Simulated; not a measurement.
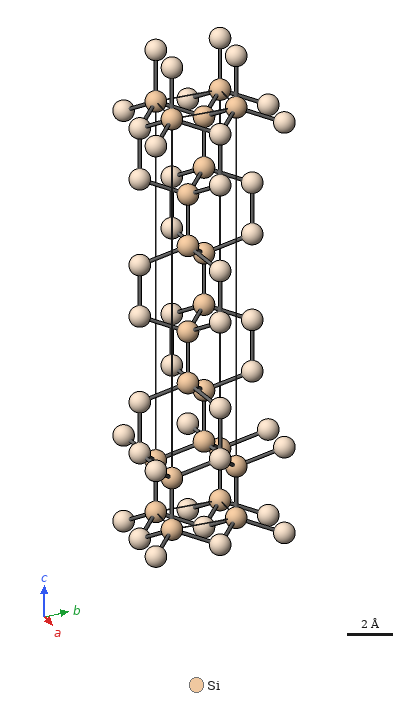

Fig. 1: The structure (ball-and-stick view of the cell of the calculation, seen slightly off an axis; neighbours outside the cell are drawn fainter). Near neighbours in the crystal (not all of them lie inside the picture): Si has 4 Si at 2.35 to 2.37 Å.

Single-point calculation of Si

System: Si (P-6m2, 12 atoms in the cell).
Method: DFT, RPBE, plane waves, PAW, no spin polarisation.

The structure was built on a prototype by a generator; it need not be a known phase.

### Input file
```yaml
crystal:
  lattice:
    - [3.8298936529, 0.0, 0.0]
    - [-1.9149468265, 3.3167851972, 0.0]
    - [0.0, 0.0, 18.9194017039]
  atoms:
    - { symbol: Si, position: [0.0, 0.0, -0.0001307274] }
    - { symbol: Si, position: [0.0, 0.0, 0.1251307274] }
    - { symbol: Si, position: [0.3333333333, 0.6666666667, 0.1669103498] }
    - { symbol: Si, position: [0.3333333333, 0.6666666667, 0.2910179855] }
    - { symbol: Si, position: [0.6666666667, 0.3333333333, 0.3328178497] }
    - { symbol: Si, position: [0.6666666667, 0.3333333333, 0.4579733615] }
    - { symbol: Si, position: [0.3333333333, 0.6666666667, 0.4999900655] }
    - { symbol: Si, position: [0.3333333333, 0.6666666667, 0.6250099345] }
    - { symbol: Si, position: [0.6666666667, 0.3333333333, 0.6670266385] }
    - { symbol: Si, position: [0.6666666667, 0.3333333333, 0.7921821503] }
    - { symbol: Si, position: [0.3333333333, 0.6666666667, 0.8339820145] }
    - { symbol: Si, position: [0.3333333333, 0.6666666667, 0.9580896502] }
basis:
  ecutwfc: 420
  xc_grid: 4
kpoints:
  mp_grid: { grid: [12, 12, 2], shift: [0.5, 0.5, 0.5] }
hamiltonian:
  xc: rpbe
scf:
  occupations: { method: gaussian, width: 0.01 }
output:
  forces: true
  eigenvalues: true
  stress: true
```

Machine: 1 thread of Intel Xeon @ 2.50GHz (Skylake/Cascade Lake), 189 GiB of memory available, shared host.

Launch command:
```bash
dft run input.yaml --threads 1 --pin off --max-ram 2560MiB --backend cpu --events-out ev --progress --plain --runs-dir out
```

### What the program printed
```
Warning: crystal.symmetry: narrowed to the stabiliser of the k-point mesh — unitary ops 12 → 4; excluded 8 operations that carry a point of the 12×12×2 mesh (shift [0.5, 0.5, 0.5]) off the mesh (the run samples exactly the mesh kpoints.mp_grid names, as under crystal.symmetry.detect: false, and its converged state has the mesh's symmetry, not the crystal's; ε∞, the Born charges and the force constants of a linear response (`dielectric:` by the response, `phonons.method: dfpt`) are averaged over those of the crystal's operations that the state keeps within a tolerance, where `mesh_tensors`, `unaveraged_element` or `gamma_mean_max_change_ev_ang2` stands beside them; a row that `dielectric.field_direction` solves alone is averaged likewise, with nothing beside; a Γ-centred mesh of equal divisions is mapped onto itself by every operation and keeps the whole group, as does a half-shifted one under kpoints.further_shifts: images)
Engine: dft, x86_64-unknown-linux-gnu
Pseudopotentials: kind: paw
Pseudopotential: Si, paw, valence charge 4, recommended cutoff 420 eV (normal), Si.paw
Functional definition: RPBE
  parameter kappa = 0.804
  parameter beta = 0.06672455060314922
  exchange = rpbe_x(kappa = kappa, mu = beta*pi^2/3)
  correlation = pbe_c(beta = beta)
Crystal: 12 atoms, lattice volume = 240.332 Å³
Basis set: ecut = 420 eV, 4683 PW (Γ), exchange–correlation on 108×108×512 points (64 copies of the dense FFT grid, shifted against one another)
Bands: 36, of which v1, the nominal top of the filled ones, is band 24 counted from 1 (23 counted from 0)
Symmetry: 4 space group operations
k-points: 42 of 288 (time reversal used)
Non-local potential: Si, projectors of the file, l = 0: 2, l = 1: 2, l = 2: 2
PAW form: soft (Blöchl's): semilocal exchange-correlation on the pseudo side does not see the compensation charge
PAW frozen core: Si, regenerated for the run's functional, and the local potential with it (the file was generated under x = pbe(κ = 0.804, μ = 0.2195149727645171), c = pbe(β = 0.06672455060314922))
PAW one-centre angular grid: Si, 110 points (default); XC on 64 Gauss nodes
Initial density: superposition of atomic densities (neutral atoms: chi_scale 0, normalization atom), corrected by the library's trained network
Initial wavefunctions: pseudopotential atomic-orbital guess
Functional: x = rpbe, c = pbe(β = 0.06672455060314922)
SCF iter   1: F=—  HF=-7666.670448 eV  |F-HF|=—  |Δ(HF+E_count)|=         —  Δρ=1.81e-3  dr2=7.49e-3  ethr=1.77e-3  ⟨swp⟩=7.3  Hψ=8213  notcnv=0  defer=4
preconditioner: auto → Resta (q_TF=auto, 2.086 Å⁻¹)  ε∞=5.4  [insulator: Δε(μ)=0.645 eV  Ē_g=7.907 eV  σ=0.010 eV  W_gap=1.00  n_scr=42 (ndim 8)  ℏωp=16.6 eV  f_vac=0.000  D(μ)=0.00/eV (n_scr^D=0)  ε∞_Penn≈5.4]
SCF iter   2: F=—  HF=-7666.672654 eV  |F-HF|=—  |Δ(HF+E_count)|=   2.21e-3  Δρ=1.00e-3  dr2=2.10e-3  ethr=1.56e-5  ⟨swp⟩=2.9  Hψ=3108  notcnv=0  defer=243
SCF iter   3: F=—  HF=-7666.673973 eV  |F-HF|=—  |Δ(HF+E_count)|=   1.32e-3  Δρ=1.53e-4  dr2=1.04e-4  ethr=4.37e-6  ⟨swp⟩=2.7  Hψ=2600  notcnv=0  defer=117
automatic band count: iteration 3 solves 33 bands in place of 36: the levels show a gap, and the empty bands left out lie too high to hold charge; the band table lists the bands solved (type scf.n_extra_bands for more)
SCF iter   4: F=—  HF=-7666.674164 eV  |F-HF|=—  |Δ(HF+E_count)|=   1.91e-4  Δρ=6.51e-5  dr2=3.03e-5  ethr=2.17e-7  ⟨swp⟩=2.0  Hψ=2414  notcnv=0  defer=117
SCF iter   5: F=—  HF=-7666.674271 eV  |F-HF|=—  |Δ(HF+E_count)|=   1.06e-4  Δρ=2.51e-5  dr2=6.41e-6  ethr=6.32e-8  ⟨swp⟩=2.0  Hψ=2246  notcnv=0  defer=117
SCF iter   6: F=—  HF=-7666.674276 eV  |F-HF|=—  |Δ(HF+E_count)|=   5.39e-6  Δρ=6.04e-6  dr2=1.99e-7  ethr=1.33e-8  ⟨swp⟩=2.0  Hψ=2242  notcnv=0  defer=117
SCF iter   7: F=-7666.674276 eV  HF=-7666.674276 eV  |F-HF|=9.23e-9  |Δ(HF+E_count)|=   1.10e-7  Δρ=1.44e-6  dr2=1.68e-8  ethr=2.08e-10  ⟨swp⟩=9.9  Hψ=6539  notcnv=0
SCF 1 converged in 7 iterations: F = -7666.674276 eV  dr2 = 1.68e-8
  greatest PAW one-centre occupation: 0.633 electrons in one spin orbital (limit 2), on the Si atom at site 1 (counted from 0), in its partial waves of l = 0
```

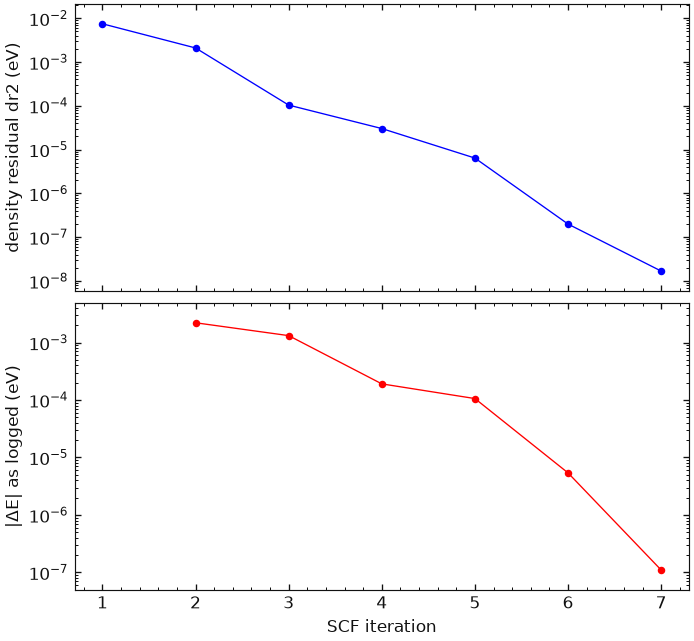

Fig. 2: Convergence of the self-consistent field: density residual dr2 and size of the energy change against the SCF iteration. The residual falls at every step.

```
SCF converged after 7 iterations
Free energy (F): -7666.674276 eV
Harris-Foulkes:  -7666.674276 eV  (|F-HF|=9.23e-9)
Internal energy: -7666.674276 eV  (E = F + TS)
E sigma→0 (E₀):  -7666.674276 eV
Fermi energy:    6.729076 eV
--- Per-component energies (eV) ---
  E_band       = 60.073084
  E_kinetic    = 484.850424
  E_local      = -324.963365  (includes V_loc(G=0)·N_el)
  E_nonlocal   = 305.232652
  E_hartree    = 90.671503
  E_xc         = -663.539665
  E_vxc        = -559.851865  (∫ρ·V_xc dr)
  E_paw        = -6188.895834  (= ΣΔE_a)
  E_vpaw       = -26.537621  (= ΣTr[D̂ρ^β])
  E_aug_tail   = 0.000075  (compensation charges beyond the density's cutoff)
  E_ewald      = -1369.742269
  E_core_change = -0.287798  (= ΣΔE_core)
  E_smearing   = -0.000000  (= −TS)
  E_closure    = 0.000000  (closes the sum)
  Σ components = -7666.674276   (vs F -7666.674276, Δ=0.00e0)
--- Forces (eV/Å), atoms counted from 1 ---
  atom   1  Si    -0.00011766     0.00006793     0.01705765
  atom   2  Si    -0.00011766     0.00006793    -0.01705765
  atom   3  Si     0.00012120    -0.00006997    -0.00597905
  atom   4  Si    -0.00011723     0.00006768     0.00544445
  atom   5  Si     0.00010883    -0.00006283     0.01305138
  atom   6  Si     0.00010406    -0.00006008    -0.00746509
  atom   7  Si    -0.00009921     0.00005728     0.00253717
  atom   8  Si    -0.00009921     0.00005728    -0.00253717
  atom   9  Si     0.00010406    -0.00006008     0.00746509
  atom  10  Si     0.00010883    -0.00006283    -0.01305138
  atom  11  Si    -0.00011723     0.00006768    -0.00544445
  atom  12  Si     0.00012120    -0.00006997     0.00597905
  max |Σ_I F_I| component: 1.79e-8 eV/Å
--- Stress (GPa, compression-positive) ---
        3.518611       0.001620       0.000000
        0.001620       3.520482       0.000000
        0.000000       0.000000       3.428542
  P = ⅓ Tr σ = 3.4892 GPa (34.892 kbar)
--- Band table (eV; the first three rows and the last of 42) ---
  k-point 0: bands = ["-5.5661", "-5.3860", "-5.0326", "-4.5238", "-3.9120", "-3.3781", "-0.4837", "0.3837", "1.6500", "3.0993", "4.5464", "4.5814", "4.6889", "4.8904", "4.9820", "5.0579", "5.2955", "5.3686", "5.6243", "5.7959", "5.8162", "6.0143", "6.1344", "6.3169", "8.1535", "8.3306", "8.5637", "8.6394", "8.8560", "8.9541", "9.0079", "9.1535", "9.2314"]
  k-point 1: bands = ["-5.3646", "-5.1852", "-4.8328", "-4.3251", "-3.7129", "-3.1750", "-0.3945", "0.4533", "1.6565", "2.9454", "3.4788", "3.6591", "3.9411", "4.1289", "4.4802", "4.5626", "4.6870", "4.8435", "4.9607", "5.2300", "5.3537", "5.6772", "5.8394", "5.9966", "8.1455", "8.3095", "8.5909", "9.0019", "9.0524", "9.1837", "9.4182", "9.4994", "9.6356"]
  k-point 2: bands = ["-5.0080", "-4.8299", "-4.4800", "-3.9752", "-3.3633", "-2.8163", "-0.3326", "0.4348", "1.3969", "2.2146", "2.4352", "2.7225", "2.9505", "3.3310", "3.5418", "4.1070", "4.1678", "4.2635", "4.5242", "4.8827", "5.0378", "5.3056", "5.4379", "5.6201", "7.7248", "7.9028", "8.1985", "8.6331", "9.0328", "9.2669", "9.4353", "9.6131", "9.7228"]
  k-point 41: bands = ["-3.5213", "-3.3691", "-3.0810", "-2.6709", "-2.2065", "-1.7627", "-1.2564", "-0.9417", "-0.7028", "-0.2468", "0.1026", "0.4891", "2.1727", "2.7004", "3.2306", "3.5145", "3.6635", "3.9494", "4.0057", "4.0521", "4.3418", "4.5645", "4.7685", "5.0785", "7.0593", "7.2345", "7.4056", "7.6741", "7.9586", "8.2024", "8.3848", "8.9117", "9.1044"]
```

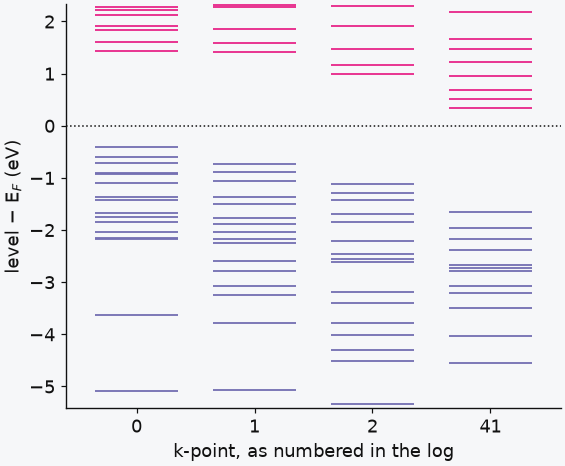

Fig. 3: Kohn–Sham levels near the Fermi level (dotted) at the few k-points that the log prints; levels within 0.02 eV of each other stand side by side. Among these points the highest filled and lowest empty levels are 0.74 eV apart; the gap on the full mesh, 0.66 eV, has an edge at a point that isn't printed.

### Results in brief

```tsv
quantity	value
outcome	converged
space group (tolerance 0.01 Å)	P-6m2 (187)
electrons treated	48
free energy	−7666.6743 eV
Fermi energy	6.729 eV
gap on the k-point mesh	0.66 eV
pressure	3.49 GPa
largest force (length of the vector)	0.017 eV/Å
wall time	77 s
peak memory	0.74 GiB
```

### Remarks

Settings chosen away from the usual ones: basis.xc_grid set to 4; hamiltonian.xc set to rpbe (from pbesol); kpoints.mp_grid.shift set to [0.5, 0.5, 0.5]. The program warns: the k-point mesh lowers the symmetry that the run can use.
